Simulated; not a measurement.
BH2ClF: geometry relaxation

BH2ClF, multiplicity 2, computed with UKS PBE0-D4/def2-SVP.

The input holds or restrains some coordinates. It belongs to a series of runs on one base structure; here: pulled along the bonds that form and break, towards end B. Figures and captions count atoms from 1; the log counts them from 0 in places.

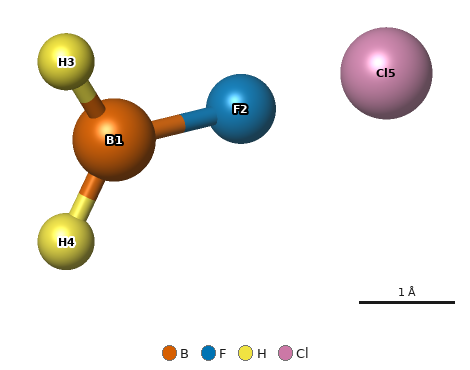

*The starting structure (ball-and-stick view, seen at a tilt; atoms are numbered from 1 in the order of the input).*

## Results in brief

```csv
quantity,value
outcome,converged under the restraints of the input
total energy,−15927.9694 eV
mean-field energy,−15927.9300 eV
⟨S²⟩,0.753
"largest force (length of the vector) at the end, held atoms and coordinates included",2.888 eV/Å
hardware,"1 thread of Arm Neoverse V2, 24 GiB of memory available, shared host"
wall time,14 s
peak memory,0.14 GiB
```

## Input file
```yaml
crystal:
  periodic: [false, false, false]
  atoms:
    - { symbol: B, position_ang: [0.0, 0.0, 0.0] }
    - { symbol: F, position_ang: [0.0, 0.0, 1.57] }
    - { symbol: H, position_ang: [1.0305, 0.0, -0.595] }
    - { symbol: H, position_ang: [-1.0305, 0.0, -0.595] }
    - { symbol: Cl, position_ang: [0.0, 0.0, 3.37] }
magnetization:
  spin_polarized: true
  initial_magnetization: 1
basis:
  gaussian: { orbitals: def2-SVP }
hamiltonian:
  xc: pbe0
  dispersion: d4
relax:
  f_tol: 0.15
  max_steps: 25
  restrain:
    - { distance: [1, 4], at: 1.5, k: 30.0 }
    - { distance: [0, 1], at: 2.52, k: 30.0 }
```

Run as:
```bash
dft run input.yaml --threads 1 --pin off --max-ram 2048MiB --backend cpu --events-out ev --progress --plain --runs-dir out
```

## Output
```
The last accepted step is kept in [file] (removed where the run ends without a failure and the disk answers)
Engine: dft, aarch64-unknown-linux-gnu
Functional definition: PBE0
  parameter a = 0.25
  parameter kappa = 0.804
  parameter beta = 0.06672455060314922
  exchange = (1 - a)*pbe_x(kappa = kappa, mu = beta*pi^2/3) + a*exact_x
  correlation = pbe_c(beta = beta)
585 factors; integrals over basis functions are off by at most 3.8e-4 eV
mean field evaluation 1: about -15929.9268 eV, gradient 1.1e1 eV
mean field evaluation 2: about -15929.9888 eV, gradient 1.2e1 eV
mean field evaluation 4: about -15930.4073 eV, gradient 4.7e-1 eV
mean field evaluation 8: about -15930.4402 eV, gradient 4.7e-2 eV
mean field evaluation 16: about -15930.4402 eV, gradient 4.1e-5 eV
mean field -15930.44020936 eV, -585.4328796538 hartree, gradient 4.1e-5 eV, S^2 0.752358; 0 other end points of the search recorded, 0 dependent functions left out
the calculation of the forces begins
reference -15930.44022969 eV, -585.4328804009 hartree; 17, 16 occupied and 39, 40 virtual orbitals, 585 factors
relax step   1: F+E_penalty+E_count = -15930.48381489 eV  Δ(F+E_penalty+E_count) = +0.000e0 eV  max|allowed force component| = 1.113e1 eV/Å  E_restraint = 14.88750000 eV  max|allowed force component, restraints' pulls added| = 2.637e1 eV/Å  Δτ_max = 0.0000 Å  (31 SCF iters, accepted)
  distance F 1 - Cl 4 = 1.8000 Å
  distance B 0 - F 1 = 1.5700 Å
these checks for a lower state are left out or cut short: starts, cluster_reference, orbital_swaps, neighbouring_geometries, increment
585 factors; integrals over basis functions are off by at most 4.3e-4 eV
mean field -15929.03080355 eV, -585.3810849455 hartree, gradient 1.4e-5 eV, S^2 0.760133; 0 other end points of the search recorded, 0 dependent functions left out
the calculation of the forces begins
reference -15929.03082467 eV, -585.3810857216 hartree; 17, 16 occupied and 39, 40 virtual orbitals, 585 factors
relax step   2: F+E_penalty+E_count = -15929.07523143 eV  Δ(F+E_penalty+E_count) = +1.409e0 eV  max|allowed force component| = 7.527e0 eV/Å  E_restraint = 6.29269222 eV  max|allowed force component, restraints' pulls added| = 1.832e1 eV/Å  Δτ_max = 0.1870 Å  (40 SCF iters, accepted)
  distance F 1 - Cl 4 = 1.7750 Å
  distance B 0 - F 1 = 1.9336 Å
these checks for a lower state are left out or cut short: starts, cluster_reference, orbital_swaps, neighbouring_geometries, increment
585 factors; integrals over basis functions are off by at most 4.9e-4 eV
mean field evaluation 32: about -15928.0685 eV, gradient 5.0e-4 eV
mean field -15928.06845569 eV, -585.3457193139 hartree, gradient 8.2e-6 eV, S^2 0.756972; 0 other end points of the search recorded, 0 dependent functions left out
the calculation of the forces begins
reference -15928.06847759 eV, -585.3457201188 hartree; 17, 16 occupied and 39, 40 virtual orbitals, 585 factors
relax step   3: F+E_penalty+E_count = -15928.11041991 eV  Δ(F+E_penalty+E_count) = +9.648e-1 eV  max|allowed force component| = 3.350e0 eV/Å  E_restraint = 1.02447919 eV  max|allowed force component, restraints' pulls added| = 7.640e0 eV/Å  Δτ_max = 0.1946 Å  (59 SCF iters, accepted)
  distance F 1 - Cl 4 = 1.6587 Å
  distance B 0 - F 1 = 2.3124 Å
these checks for a lower state are left out or cut short: starts, cluster_reference, orbital_swaps, neighbouring_geometries, increment
587 factors; integrals over basis functions are off by at most 5.5e-4 eV
mean field -15927.16532567 eV, -585.3125298980 hartree, gradient 1.1e-5 eV, S^2 0.751956; 0 other end points of the search recorded, 0 dependent functions left out
the calculation of the forces begins
reference -15927.16534782 eV, -585.3125307120 hartree; 17, 16 occupied and 39, 40 virtual orbitals, 587 factors
relax step   4: F+E_penalty+E_count = -15927.20669830 eV  Δ(F+E_penalty+E_count) = +9.037e-1 eV  max|allowed force component| = 9.308e0 eV/Å  E_restraint = 0.03551408 eV  max|allowed force component, restraints' pulls added| = 1.021e1 eV/Å  Δτ_max = 0.2000 Å  (39 SCF iters, accepted)
  distance F 1 - Cl 4 = 1.4700 Å
  distance B 0 - F 1 = 2.4817 Å
these checks for a lower state are left out or cut short: starts, cluster_reference, orbital_swaps, neighbouring_geometries, increment
585 factors; integrals over basis functions are off by at most 6.8e-4 eV
mean field -15927.91427833 eV, -585.3400534006 hartree, gradient 2.7e-5 eV, S^2 0.752912; 0 other end points of the search recorded, 0 dependent functions left out
the calculation of the forces begins
reference -15927.91430052 eV, -585.3400542162 hartree; 17, 16 occupied and 39, 40 virtual orbitals, 585 factors
relax step   5: F+E_penalty+E_count = -15927.95389256 eV  Δ(F+E_penalty+E_count) = -7.472e-1 eV  max|allowed force component| = 3.075e0 eV/Å  E_restraint = 0.14081606 eV  max|allowed force component, restraints' pulls added| = 3.595e-1 eV/Å  Δτ_max = 0.1085 Å  (38 SCF iters, accepted)
  distance F 1 - Cl 4 = 1.5969 Å
  distance B 0 - F 1 = 2.5221 Å
these checks for a lower state are left out or cut short: starts, cluster_reference, orbital_swaps, neighbouring_geometries, increment
585 factors; integrals over basis functions are off by at most 6.8e-4 eV
mean field -15927.92997616 eV, -585.3406302851 hartree, gradient 1.9e-5 eV, S^2 0.752693; 0 other end points of the search recorded, 0 dependent functions left out
the calculation of the forces begins
reference -15927.92999874 eV, -585.3406311148 hartree; 17, 16 occupied and 39, 40 virtual orbitals, 585 factors
relax step   6: F+E_penalty+E_count = -15927.96940408 eV  Δ(F+E_penalty+E_count) = -1.551e-2 eV  max|allowed force component| = 2.888e0 eV/Å  E_restraint = 0.14829589 eV  max|allowed force component, restraints' pulls added| = 9.444e-2 eV/Å  Δτ_max = 0.0393 Å  (38 SCF iters, accepted)
  distance F 1 - Cl 4 = 1.5994 Å
  distance B 0 - F 1 = 2.5224 Å
585 factors; integrals over basis functions are off by at most 6.8e-4 eV
mean field evaluation 64: about -15927.8657 eV, gradient 3.1e0 eV
```

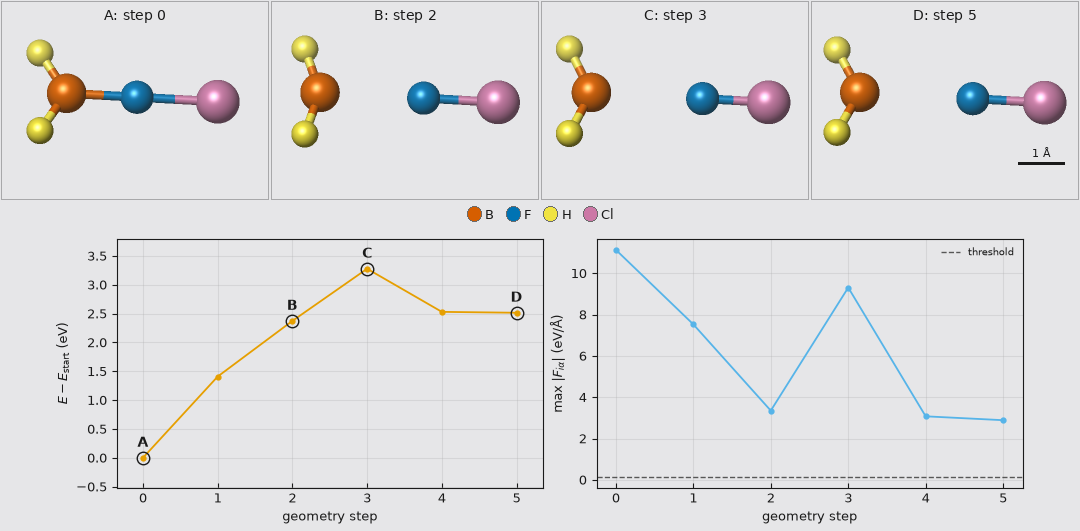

*Frames of the restrained relaxation (ball-and-stick view, seen at a tilt) above the curves, on which the letters mark them (the first geometry is step 0 here and step 1 in the log).*

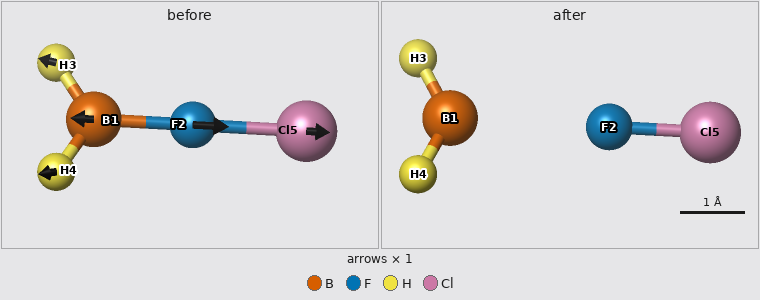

*Before (left) and after (right) the restrained relaxation, at one scale (ball-and-stick view, seen at a tilt). The black arrows give the displacements, at true length.*

The largest move after the best rigid fit is that of F2, 0.58 Å. Largest moves by element: F 0.58 Å, Cl 0.38 Å, B 0.38 Å, H 0.30 Å. Among the contacts that change: B1–F2 1.570 → 2.522 Å, F2–Cl5 1.800 → 1.599 Å, B1–H3 1.190 → 1.207 Å. Bonds break: B1–F2 (1.57 → 2.52 Å). Among the angles that change: H3–B1–H4 120.0° → 130.3°. Over 5 geometry steps the energy rises by 2.514 eV. Largest force component: 11 eV/Å at the start, 2.9 eV/Å at the end. (Atoms are counted from 1 in the order of the input.)

```
mean field -15927.92997616 eV, -585.3406302851 hartree, gradient 1.9e-5 eV, S^2 0.752693; 3 other end points of the search recorded, 0 dependent functions left out
the calculation of the forces begins
reference -15927.92999874 eV, -585.3406311148 hartree; 17, 16 occupied and 39, 40 virtual orbitals, 585 factors
Total energy: -15927.96942666 eV, -585.3420800644 hartree
Atom 0 at    -0.000006     0.000058    -0.375811 Å, force     0.000047    -0.000419    -0.151891 eV/Å
Atom 1 at     0.000085    -0.000669     2.146551 Å, force     0.000211    -0.001585    -2.840715 eV/Å
Atom 2 at     1.095387     0.000091    -0.883355 Å, force    -0.081781     0.000121     0.052489 eV/Å
Atom 3 at    -1.095407     0.000091    -0.883337 Å, force     0.081756     0.000121     0.052491 eV/Å
Atom 4 at    -0.000059     0.000429     3.745953 Å, force    -0.000234     0.001762     2.887625 eV/Å
Dipole moment:    -0.000017     0.000148    -0.091582 e Å
```

## Trajectory as extended XYZ (Å, eV, eV/Å), 6 frames, from step=1 to step=6
```
5
Properties=species:S:1:pos:R:3:forces:R:3 step=1 energy=-15930.48381
B     0.0000    0.0000    0.0000    0.0000   0.0000   3.0746
F     0.0000    0.0000    1.5700    0.0000   0.0000 -11.1342
H     1.0305    0.0000   -0.5950    0.5291   0.0000   0.4400
H    -1.0305    0.0000   -0.5950   -0.5291   0.0000   0.4400
Cl    0.0000    0.0000    3.3700    0.0000   0.0000   7.1796
5
Properties=species:S:1:pos:R:3:forces:R:3 step=2 energy=-15929.07523
B     0.0000    0.0000   -0.1766    0.0000   0.0000   2.1807
F     0.0000    0.0000    1.7570    0.0000   0.0000  -7.5274
H     1.0899    0.0000   -0.6813    0.0284   0.0000   0.3595
H    -1.0899    0.0000   -0.6813   -0.0284   0.0000   0.3595
Cl    0.0000    0.0000    3.5321    0.0000   0.0000   4.6278
5
Properties=species:S:1:pos:R:3:forces:R:3 step=3 energy=-15928.11042
B     0.0000    0.0000   -0.3711    0.0000   0.0000   1.1149
F     0.0000    0.0000    1.9412    0.0000   0.0000  -3.3500
H     1.1296    0.0000   -0.7100    0.2991   0.0000  -0.3531
H    -1.1296    0.0000   -0.7100   -0.2991   0.0000  -0.3531
Cl    0.0000    0.0000    3.6000    0.0000   0.0000   2.9414
5
Properties=species:S:1:pos:R:3:forces:R:3 step=4 energy=-15927.20670
B     0.0000    0.0000   -0.3405    0.0000   0.0000  -0.6210
F     0.0000    0.0000    2.1412    0.0000   0.0000  -8.8105
H     1.1232    0.0000   -0.8310   -0.5245   0.0000   0.0620
H    -1.1232    0.0000   -0.8310    0.5245   0.0000   0.0620
Cl    0.0000    0.0000    3.6112    0.0000   0.0000   9.3075
5
Properties=species:S:1:pos:R:3:forces:R:3 step=5 energy=-15927.95389
B     0.0000    0.0000   -0.3993    0.0000   0.0000   0.2953
F     0.0000    0.0000    2.1228    0.0000   0.0000  -3.0342
H     1.1094    0.0000   -0.8466    0.0501   0.0000  -0.1681
H    -1.1094    0.0000   -0.8466   -0.0501   0.0000  -0.1681
Cl    0.0000    0.0000    3.7197    0.0000   0.0000   3.0751
5
Properties=species:S:1:pos:R:3:forces:R:3 step=6 energy=-15927.96940
B     0.0000    0.0001   -0.3758    0.0000  -0.0004  -0.1519
F     0.0001   -0.0007    2.1466    0.0002  -0.0016  -2.8407
H     1.0954    0.0001   -0.8834   -0.0818   0.0001   0.0525
H    -1.0954    0.0001   -0.8833    0.0818   0.0001   0.0525
Cl   -0.0001    0.0004    3.7460   -0.0002   0.0018   2.8876
```
